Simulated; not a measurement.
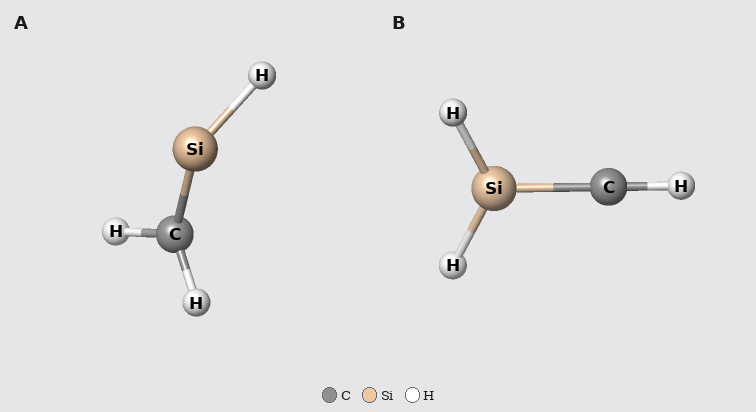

2 stationary structures of one formula. Charge +1, singlet. Geometries: PBE0-D4/def2-TZVP. Electronic energies: RHF-CCSD(T) (frozen core)/def2-TZVPP, without zero-point energy. No frequency run is at hand to confirm each as a minimum.

Which structure is the most stable?

A is lowest (Cs); B lies 161.3 kJ/mol above it (C2v).

Give E(B) − E(A) in kJ/mol at these levels too: RHF-CCSD(T) (frozen core)/def2-TZVPP; r2SCAN-D4/def2-TZVPP; PBE0-D4/def2-TZVPP; PBE0-D4/def2-TZVP; ωB97M-V/def2-TZVPP; PBE-D4/def2-TZVPP; B3LYP-D4/def2-TZVPP.

| level | E(B) − E(A) (kJ/mol) |
| --- | --- |
| RHF-CCSD(T) (frozen core)/def2-TZVPP | +161.3 |
| r2SCAN-D4/def2-TZVPP | +163.7 |
| PBE0-D4/def2-TZVPP | +162.1 |
| PBE0-D4/def2-TZVP | +161.4 |
| ωB97M-V/def2-TZVPP | +147.9 |
| PBE-D4/def2-TZVPP | +174.2 |
| B3LYP-D4/def2-TZVPP | +155.0 |

Time and hardware: 14 timed runs behind this (inputs of 5 atoms) took 0.6 to 6 s of wall time each (median 1.2 s), on 2 threads of Arm Neoverse V2 or Intel Xeon at 2.6 GHz. The hosts were shared, so the times are rough. The program was a development build.
